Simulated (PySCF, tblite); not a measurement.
# C4H11BS: geometry, infrared bands and NMR shifts

Aim: predict the infrared bands and NMR shifts of C4H11BS (`BSCCCC`).

The runs use tblite 0.8.0 and PySCF 2.14.0, with density-fitted response routines of our own; the level of theory stands in each step. All values are computed, except where a source is named. Atoms count from 0, in the outputs and in this text.

### Step 1. Starting geometry

17 atoms, charge 0, multiplicity 1; geometry from: force field or distance geometry start.

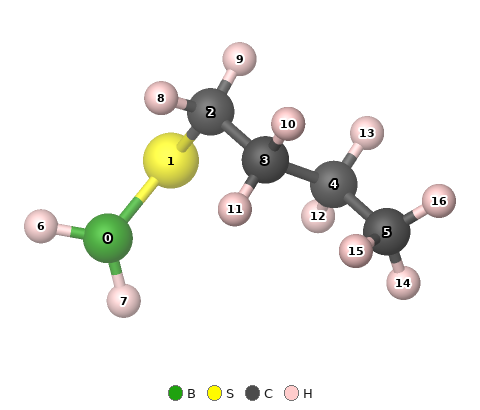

As it starts; boron green, sulfur yellow, carbon dark grey, hydrogen pink, atoms numbered.

### Step 2. Relaxing the molecule with GFN2-xTB

Job settings and geometry (Å):

```
{"job": {"kind": "relax", "xc": "GFN2-xTB", "basis": "xTB"}, "charge": 0, "multiplicity": 1}
B      2.748000     0.787700    -0.779600
S      2.134000    -0.847600    -0.067600
C      1.012500    -0.439900     1.292300
C     -0.268300     0.229100     0.842600
C     -1.085500    -0.657200    -0.080400
C     -2.361000     0.064100    -0.483800
H      3.822000     1.181600    -0.427400
H      2.511100     0.983200    -1.917800
H      1.568200     0.292800     1.933800
H      0.788200    -1.392100     1.843100
H     -0.894500     0.385900     1.741900
H     -0.031200     1.204000     0.369800
H     -0.539100    -0.954700    -0.963600
H     -1.406600    -1.585300     0.468700
H     -2.484700    -0.053800    -1.586600
H     -2.259000     1.153500    -0.260200
H     -3.261300    -0.339500     0.013300
```

Run with:

```
$ OMP_NUM_THREADS=1 python probes_run.py task.json out
```

One launch serves the whole session: the jobs run in the order shown.

Log:

```text
step      E/eV     max force
  0    -506.87160    1.549
  1    -507.03655    1.268
  2    -507.14632    0.835
  3    -507.21367    0.666
  4    -507.28570    0.687
  5    -507.32077    0.523
  6    -507.35142    0.489
  7    -507.37830    0.517
  8    -507.41579    0.563
  9    -507.46776    0.769
 10    -507.54319    0.834
 11    -507.63151    0.926
 12    -507.72675    0.881
 13    -507.78948    0.565
 14    -507.83278    0.488
 15    -507.87083    0.526
 16    -507.90044    0.572
 17    -507.92735    0.926
 18    -507.95320    0.451
 19    -507.98105    0.395
 20    -507.99791    0.396
 21    -508.01431    0.255
 22    -508.02581    0.246
 23    -508.03651    0.334
 24    -508.04853    0.388
 25    -508.06053    0.282
 26    -508.06956    0.241
 27    -508.07584    0.213
 28    -508.08191    0.218
 29    -508.08874    0.221
 30    -508.09451    0.183
 31    -508.10111    0.172
 32    -508.10632    0.165
 33    -508.11138    0.174
 34    -508.11672    0.183
 35    -508.12156    0.170
 36    -508.12493    0.140
 37    -508.12704    0.132
 38    -508.12859    0.100
 39    -508.13052    0.110
 40    -508.13262    0.153
 41    -508.13463    0.118
 42    -508.13650    0.120
 43    -508.13886    0.142
 44    -508.14264    0.216
 45    -508.14760    0.226
 46    -508.15296    0.174
 47    -508.15743    0.211
 48    -508.16238    0.185
 49    -508.16768    0.211
 50    -508.17342    0.199
 51    -508.17882    0.213
 52    -508.18425    0.160
 53    -508.18732    0.168
 54    -508.19116    0.134
 55    -508.19278    0.119
 56    -508.19390    0.104
 57    -508.19454    0.097
 58    -508.19561    0.093
 59    -508.19619    0.047
 60    -508.19667    0.050
 61    -508.19693    0.052
 62    -508.19750    0.047
 63    -508.19788    0.046
 64    -508.19821    0.043
 65    -508.19850    0.050
 66    -508.19884    0.045
 67    -508.19914    0.040
 68    -508.19936    0.034
 69    -508.19952    0.030
 70    -508.19969    0.041
 71    -508.19988    0.042
 72    -508.20006    0.031
 73    -508.20022    0.028
 74    -508.20039    0.035
 75    -508.20057    0.041
 76    -508.20078    0.038
 77    -508.20097    0.034
 78    -508.20113    0.033
 79    -508.20124    0.031
 80    -508.20133    0.029
 81    -508.20139    0.024
 82    -508.20147    0.020
 83    -508.20155    0.022
 84    -508.20162    0.023
 85    -508.20168    0.019
 86    -508.20176    0.021
 87    -508.20186    0.028
 88    -508.20200    0.032
 89    -508.20216    0.030
 90    -508.20230    0.029
 91    -508.20246    0.031
 92    -508.20266    0.037
 93    -508.20289    0.041
 94    -508.20308    0.033
 95    -508.20323    0.029
 96    -508.20336    0.033
 97    -508.20352    0.032
 98    -508.20371    0.031
 99    -508.20385    0.025
100    -508.20392    0.018
101    -508.20396    0.014
102    -508.20400    0.016
103    -508.20405    0.017
104    -508.20409    0.015
105    -508.20413    0.013
106    -508.20418    0.017
107    -508.20425    0.017
108    -508.20433    0.019
109    -508.20441    0.017
110    -508.20447    0.014
111    -508.20452    0.023
112    -508.20458    0.021
113    -508.20467    0.024
114    -508.20480    0.025
115    -508.20491    0.020
116    -508.20496    0.018
117    -508.20502    0.015
118    -508.20508    0.017
119    -508.20513    0.017
120    -508.20517    0.011
121    -508.20519    0.010
122    -508.20520    0.009
```

The steps of the relaxation: (not every step is listed)

| step | energy from step 0 (eV) | largest force (eV/Å) |
| --- | --- | --- |
| 0 | 0.0000 | 1.5489 |
| 1 | -0.1649 | 1.2681 |
| 2 | -0.2747 | 0.8350 |
| 3 | -0.3421 | 0.6664 |
| 4 | -0.4141 | 0.6868 |
| 5 | -0.4492 | 0.5230 |
| 6 | -0.4798 | 0.4888 |
| 7 | -0.5067 | 0.5167 |
| 8 | -0.5442 | 0.5633 |
| 18 | -1.0816 | 0.4510 |
| 28 | -1.2103 | 0.2183 |
| 38 | -1.2570 | 0.0998 |
| 48 | -1.2908 | 0.1848 |
| 58 | -1.3240 | 0.0931 |
| 68 | -1.3278 | 0.0342 |
| 78 | -1.3295 | 0.0328 |
| 88 | -1.3304 | 0.0322 |
| 98 | -1.3321 | 0.0313 |
| 108 | -1.3327 | 0.0186 |
| 117 | -1.3334 | 0.0153 |
| 118 | -1.3335 | 0.0175 |
| 119 | -1.3335 | 0.0166 |
| 120 | -1.3336 | 0.0112 |
| 121 | -1.3336 | 0.0096 |
| 122 | -1.3336 | 0.0088 |

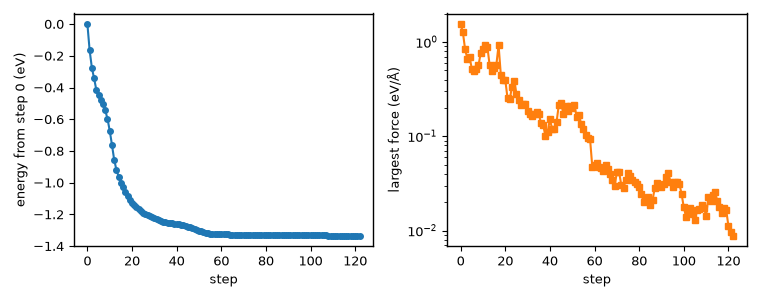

Energy and force, step by step.

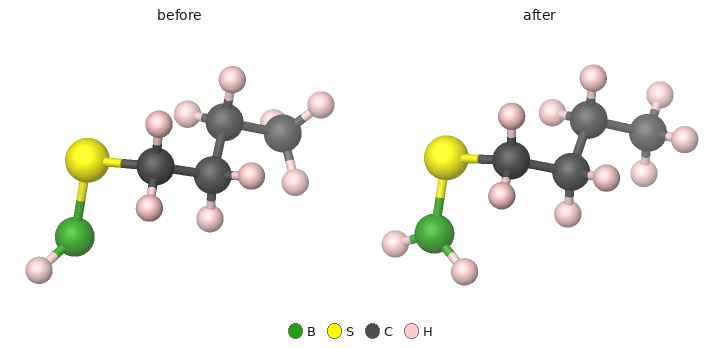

The geometry before (left) and after (right).

Distances of close pairs at the start and the end, largest changes first:

| bond | before (Å) | after (Å) | change (Å) |
| --- | --- | --- | --- |
| B0–S1 | 1.886 | 1.744 | -0.143 |
| C2–H9 | 1.123 | 1.089 | -0.033 |
| S1–C2 | 1.809 | 1.842 | +0.033 |
| C4–H13 | 1.125 | 1.092 | -0.033 |
| C2–H8 | 1.121 | 1.089 | -0.032 |
| C5–H15 | 1.117 | 1.088 | -0.029 |
| C5–H14 | 1.116 | 1.087 | -0.029 |
| B0–H6 | 1.197 | 1.168 | -0.029 |

The final coordinates are the input of the step that follows.

### Step 3. Harmonic vibrations with GFN2-xTB

Job settings and geometry (Å):

```
{"job": {"kind": "ir", "xc": "GFN2-xTB", "basis": "xTB"}, "charge": 0, "multiplicity": 1}
B      2.805697     0.742387    -0.709936
S      2.128599    -0.826430    -0.362933
C      1.083743    -0.537977     1.126640
C     -0.210038     0.189265     0.796706
C     -1.136518    -0.641867    -0.087133
C     -2.413166     0.113892    -0.432048
H      2.561455     1.657699    -0.026421
H      3.507718     0.821807    -1.638094
H      1.683707     0.027562     1.837926
H      0.878546    -1.527453     1.533498
H     -0.718587     0.428039     1.735202
H      0.021614     1.132448     0.294887
H     -0.608772    -0.908947    -1.004963
H     -1.390177    -1.569731     0.430245
H     -3.062889    -0.497718    -1.052898
H     -2.182825     1.028036    -0.974896
H     -2.955105     0.381019     0.472693
```

Log:

```text
mode    cm-1     km/mol
  1      56.0      0.28
  2      73.6      0.46
  3     112.3      1.79
  4     203.1      0.23
  5     232.1      0.03
  6     278.8      0.29
  7     316.2      0.25
  8     390.6      0.54
  9     483.2      0.07
 10     662.6      7.18
 11     781.0      4.62
 12     788.3    113.96
 13     797.2     15.59
 14     832.5      6.96
 15     856.0      3.16
 16     906.0      1.01
 17     948.7      4.40
 18    1052.2      1.70
 19    1069.7      2.17
 20    1093.5      0.53
 21    1121.3      4.08
 22    1162.6     82.59
 23    1188.6      0.74
 24    1224.8      3.80
 25    1263.0      9.66
 26    1280.2      2.57
 27    1303.8      0.38
 28    1369.0      0.64
 29    1417.0      0.94
 30    1445.0      1.48
 31    1482.7      1.48
 32    1495.1      0.16
 33    1504.5      3.37
 34    1506.4      2.28
 35    2644.7     88.54
 36    2700.9    100.50
 37    2952.2     24.45
 38    2969.9      7.71
 39    2976.5     48.11
 40    2988.8     25.78
 41    2995.4     25.47
 42    3004.4     19.26
 43    3030.8     56.73
 44    3034.7     44.54
 45    3043.7     31.55
```

The strongest bands and the atoms that carry them (share of the mass-weighted mode):

| cm⁻¹ | km/mol | atoms |
| --- | --- | --- |
| 788 | 114.0 | H7 38 %, H6 37 %, B0 23 % |
| 1163 | 82.6 | H6 40 %, H7 39 %, B0 17 % |
| 2645 | 88.5 | H6 74 %, H7 22 % |
| 2701 | 100.5 | H7 70 %, H6 19 %, B0 11 % |
| 2976 | 48.1 | H13 51 %, H12 22 %, H11 15 % |
| 3031 | 56.7 | H16 57 %, H15 32 % |
| 3035 | 44.5 | H15 54 %, H16 30 % |
| 3044 | 31.6 | H14 85 % |

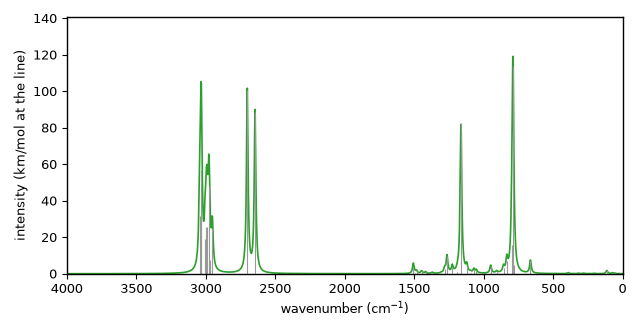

The infrared spectrum from these modes, unscaled. Lines are broadened to a width of 14 cm⁻¹ (Lorentzian).

### Step 4. Chemical shifts: PBE0/pcSseg-1

The job, as its differences from that of step 3:

```diff
@@ -1,2 +1,2 @@
-{"job": {"kind": "ir", "xc": "GFN2-xTB", "basis": "xTB"}, "charge": 0, "multiplicity": 1}
+{"job": {"kind": "nmr", "xc": "PBE0", "basis": "pcSseg-1"}, "charge": 0, "multiplicity": 1}
 B      2.805697     0.742387    -0.709936
```

With the program's defaults for keys left out, this is: GIAO PBE0/pcSseg-1 NMR shielding, non-relativistic, gas phase.

Log:

```text
coarse grid: 13880 points
cycle   1  E = -581.6126241327  dE =  3.646e-01  |g| = 3.433e-01  |ddm| = 3.449e+00
cycle   2  E = -581.6124666758  dE =  1.575e-04  |g| = 3.620e-01  |ddm| = 6.628e-01
cycle   3  E = -581.6471161903  dE = -3.465e-02  |g| = 3.277e-02  |ddm| = 3.267e-01
cycle   4  E = -581.6473598797  dE = -2.437e-04  |g| = 1.366e-02  |ddm| = 5.787e-02
cycle   5  E = -581.6474067470  dE = -4.687e-05  |g| = 3.159e-03  |ddm| = 1.902e-02
cycle   6  E = -581.6474088728  dE = -2.126e-06  |g| = 1.006e-03  |ddm| = 3.647e-03
final grid: 126880 points
cycle   7  E = -581.6852968474  dE = -4.561e-05  |g| = 9.125e-03  |ddm| = 2.789e-02
cycle   8  E = -581.6852867069  dE =  1.014e-05  |g| = 1.105e-02  |ddm| = 1.698e-02
cycle   9  E = -581.6853184687  dE = -3.176e-05  |g| = 6.900e-04  |ddm| = 1.023e-02
cycle  10  E = -581.6853185996  dE = -1.309e-07  |g| = 2.179e-04  |ddm| = 1.114e-03
cycle  11  E = -581.6853186104  dE = -1.083e-08  |g| = 5.222e-05  |ddm| = 2.086e-04
cycle  12  E = -581.6853186111  dE = -6.937e-10  |g| = 1.559e-05  |ddm| = 7.533e-05
converged SCF energy = -581.6853186111

GIAO shielding tensors (ppm)
atom      isotropic    diamagn.    paramagn.     s11        s22        s33       span
  0 B       33.563     197.318    -163.755    -41.433     13.311    128.810    170.243
  1 S      324.535    1058.221    -733.686     12.166    375.251    586.189    574.023
  2 C      142.930     251.056    -108.126    125.964    141.718    161.108     35.144
  3 C      146.873     250.012    -103.138    136.257    139.418    164.944     28.687
  4 C      162.768     248.875     -86.107    147.246    168.376    172.682     25.436
  5 C      170.367     245.751     -75.385    159.176    163.829    188.095     28.918
  6 H       24.526      30.879      -6.353     16.885     26.492     30.201     13.316
  7 H       24.722      29.584      -4.862     19.412     26.770     27.983      8.571
  8 H       28.565      31.104      -2.539     22.963     27.701     35.032     12.070
  9 H       29.081      31.435      -2.354     24.698     28.082     34.463      9.766
 10 H       29.881      32.486      -2.605     25.164     29.162     35.317     10.153
 11 H       30.312      33.818      -3.507     26.000     30.729     34.206      8.206
 12 H       29.740      32.254      -2.514     23.782     31.048     34.388     10.607
 13 H       30.660      31.961      -1.301     25.615     30.387     35.980     10.364
 14 H       30.444      28.128       2.317     25.692     27.688     37.952     12.261
 15 H       30.924      30.064       0.860     26.521     29.352     36.899     10.378
 16 H       30.789      29.217       1.572     26.572     28.789     37.005     10.433
```

It took 55 s on 1 thread of AMD EPYC, shared host; peak memory 0.75 GiB.

Shifts follow as δ = σ(reference) − σ, with reference shieldings (ppm) from runs at the same level and on the same kind of geometry: ¹H TMS 31.72, ¹³C TMS 186.9, ¹¹B BF3·OEt2 100.1, ³³S CS2 504. The references are single molecules in the gas phase. Atoms listed in one row are averaged.

| atoms | environment | σ (ppm) | δ (ppm) | δ scaled to CDCl3 |
| --- | --- | --- | --- | --- |
| C2 | sp3 CH2 bonded to S | 142.9 | 44.0 | 36.6 |
| C3 | sp3 CH2 | 146.9 | 40.1 | 37.2 |
| C4 | sp3 CH2 | 162.8 | 24.2 | 21.7 |
| C5 | methyl carbon | 170.4 | 16.6 | 14.2 |
| H6, H7 | hydrogen on a boron bonded to S | 24.62 | 7.09 | – |
| H8, H9 | hydrogen on an sp3 CH2 bonded to S | 28.82 | 2.89 | 2.83 |
| H10, H11 | hydrogen on an sp3 CH2 | 30.10 | 1.62 | 1.63 |
| H12, H13 | hydrogen on an sp3 CH2 | 30.20 | 1.52 | 1.54 |
| H14, H15, H16 | hydrogen on a methyl carbon | 30.72 | 1.00 | 1.05 |
| B0 | boron bonded to S, 2 H | 33.6 | 66.5 | – |
| S1 | sulfur bonded to C, B | 325 | 179 | – |

The scaled column applies a straight-line fit of computed shieldings to shifts measured in CDCl3, with any fitted terms for Cl, Br or S neighbours (root-mean-square error 0.16 ppm for H, 1.9 ppm for C).

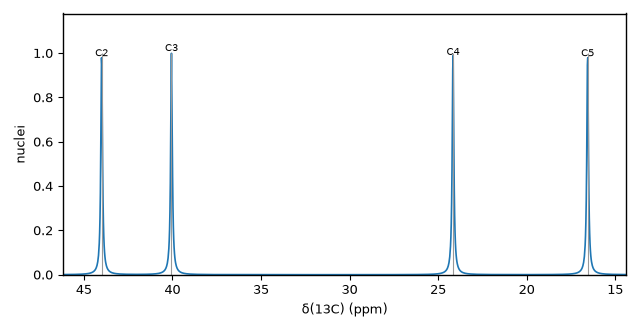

¹³C lines at the computed shifts, without couplings. Lines are broadened to a width of 0.11 ppm (Lorentzian).

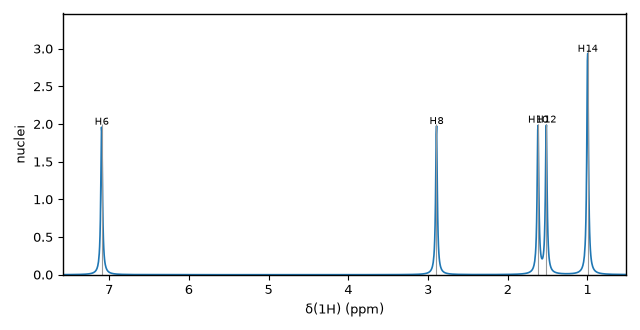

¹H lines at the computed shifts, without couplings. Lines are broadened to a width of 0.02 ppm (Lorentzian).

Charges from the same density, by scheme (e):

| atoms | Mulliken | IAO | Hirshfeld | ESP fit |
| --- | --- | --- | --- | --- |
| B0 | -0.02 | -0.22 | 0.05 | 0.21 |
| S1 | -0.09 | 0.16 | 0.02 | -0.21 |
| C2 | -0.31 | -0.33 | -0.06 | -0.23 |
| C3 | -0.25 | -0.25 | -0.07 | -0.07 |
| C4 | -0.28 | -0.25 | -0.07 | 0.34 |
| C5 | -0.26 | -0.42 | -0.12 | -0.50 |

Mulliken charges:

B0 -0.02; S1 -0.09; C2 -0.31; C3 -0.25; C4 -0.28; C5 -0.26; H6 0.01; H7 0.04; H8 0.16; H9 0.15; H10 0.13; H11 0.13; H12 0.13; H13 0.11; H14 0.12; H15 0.11; H16 0.11

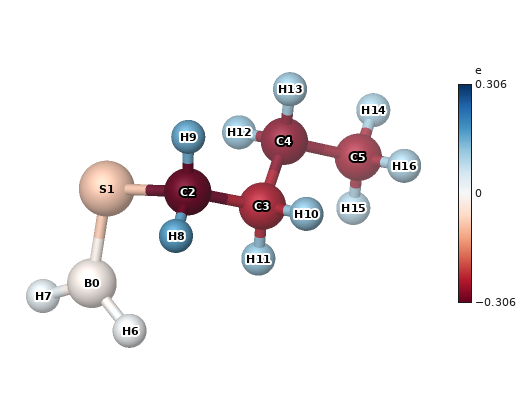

Mulliken charges, as colours on the atoms.

Mayer bond orders: B0–S1 1.37, S1–C2 0.98, C2–C3 1.03, C3–C4 1.02, C4–C5 1.07.

The fields below are evaluated on a grid from the run's orbitals.

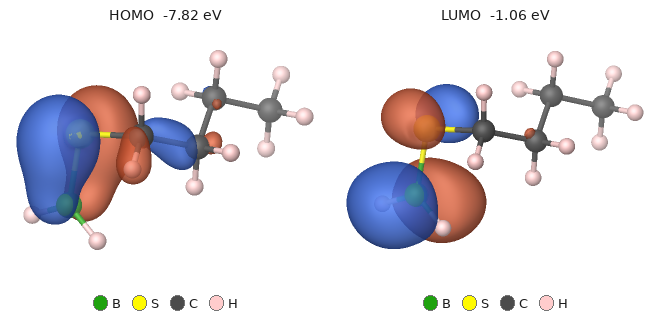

Frontier orbitals at PBE0/pcSseg-1; each surface holds 70 % of the orbital's density, blue and red mark the sign.

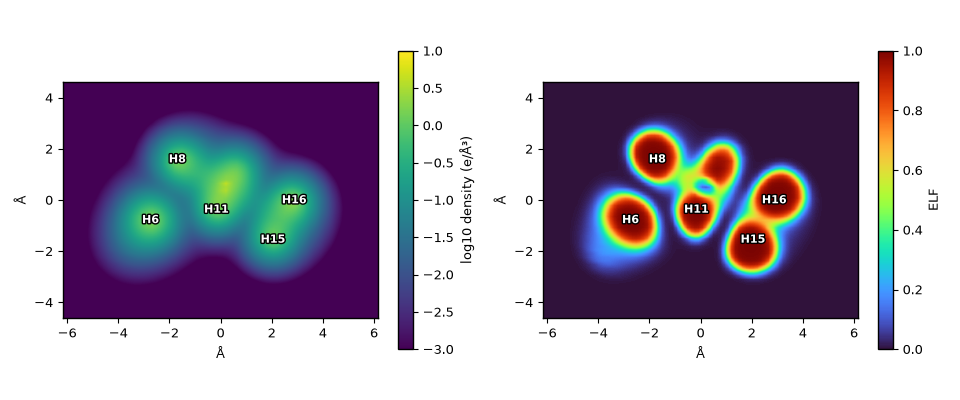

Density (left) and ELF (right) in a plane through or near 5 of the atoms.

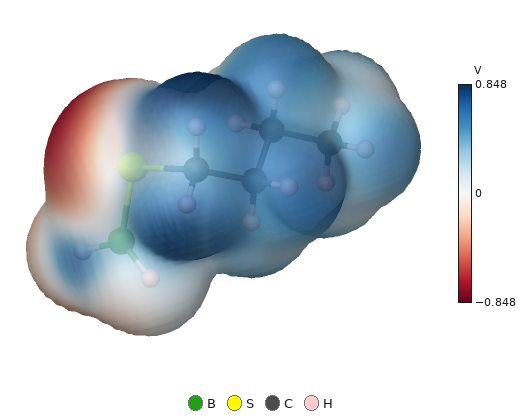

The potential that a unit positive charge feels on the 0.002 e/bohr³ surface, from -0.67 V near S1 to 0.85 V near H9.

### Step 5. Results

| quantity | value |
| --- | --- |
| strongest single infrared mode (GFN2-xTB) | 788 cm⁻¹, 114 km/mol |
| zero-point energy (GFN2-xTB) | 90.1 kcal/mol |
| ¹³C shifts against TMS (PBE0/pcSseg-1) | 44.0, 40.1, 24.2, 16.6 ppm |
| ¹H shifts against TMS (PBE0/pcSseg-1) | 7.09, 2.89, 1.62, 1.52, 1.00 ppm |
| ¹¹B shifts against BF3·OEt2 (PBE0/pcSseg-1) | 66.5 ppm |
| ³³S shifts against CS2 (PBE0/pcSseg-1) | 179 ppm |
| surface potential, least and greatest | -0.67 V and 0.85 V |

**Reading.** Relaxing lowered the energy by 1.334 eV in 122 steps; the bonded pair that moved most is B0–S1, from 1.886 to 1.744 Å. No mode is imaginary among the 45: a minimum at this level. The strongest single mode, at 788 cm⁻¹, moves mainly H7 and H6. Unscaled tight-binding wavenumbers are off by several per cent, some by more. Its intensities can rank the bands wrongly. At PBE0/pcSseg-1: Shielding is most anisotropic at S1 (span 574 ppm, paramagnetic term -734 ppm). At PBE0/pcSseg-1, counted by nearest atom on the grid, the HOMO lies on S1 65 %; B0 14 %, the LUMO on B0 46 %; S1 18 %.
